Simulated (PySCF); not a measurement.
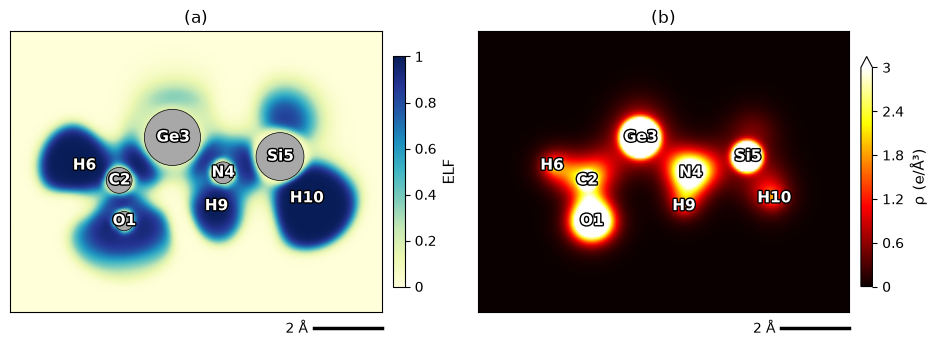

Figure 1: CH₇GeNOSi (SMILES O=[CH][GeH2][NH][SiH3]). (a) electron localisation function; (b) total electron density on the plane of atoms C2, Ge3 and N4. Grey discs cover the atomic cores in the ELF map.

Geometry: GFN2-xTB.

All numbers below come from CAM-B3LYP/def2-SVPD, SCF density, gas phase in PySCF.

Input

```
{"job": {"kind": "uv", "xc": "CAM-B3LYP", "basis": "def2-SVPD", "nstates": 8, "ntriplets": 3}, "charge": 0, "multiplicity": 1}
O      2.683313     0.273958     1.201609
C      2.554275     0.025409     0.035286
Ge     0.752896    -0.167358    -0.812845
N     -0.452445     0.204249     0.476868
Si    -2.183241     0.085762     0.422308
H      3.449318    -0.112016    -0.603701
H      0.559827     0.779960    -1.973776
H      0.571050    -1.558190    -1.390533
H     -0.040938     0.272900     1.395626
H     -2.648334     0.687190     1.671401
H     -2.620573     0.819985    -0.766867
H     -2.623949    -1.312534     0.318597
```

Launched as:

```sh
OMP_NUM_THREADS=1 python probes_run.py task.json out
```

**Describe what can be read from this map.**

The section cuts through O, C, Ge, N, Si and H sites. C–O (1.20 Å): ρ at the midpoint is about 3.4 e/Å³; the ELF peaks at about 0.90 between the atoms (a multiple bond). Si–N (1.74 Å): ρ at the midpoint is about 1.1 e/Å³; the ELF peaks at about 0.90 between the atoms, as expected for a shared but strongly polarised pair. Ge–N (1.80 Å): ρ at the midpoint is about 1 e/Å³; the ELF peaks at about 0.85 in the valence shell of N, 0.7 Å from its nucleus, and is about 0.50 at the midpoint. C–Ge (2.00 Å): ρ at the midpoint is about 0.86 e/Å³; the ELF peaks at about 0.95 in the valence shell of C, 0.7 Å from its nucleus, and is about 0.75 at the midpoint. N–H (1.01 Å): ρ is about 2.8 e/Å³ halfway; the ELF climbs to about 1 towards the hydrogen, as it does in any bond to H: a covalent bond by its length. The ELF also peaks beside O1, away from the bonds: lone-pair regions.

Run time: the TDDFT CAM-B3LYP/def2-SVPD run behind this (12 atoms in its input) took 35 s of wall time on one thread of Arm Neoverse V1, with a peak memory of 0.79 GiB. The host was shared with other jobs, which can slow a run.
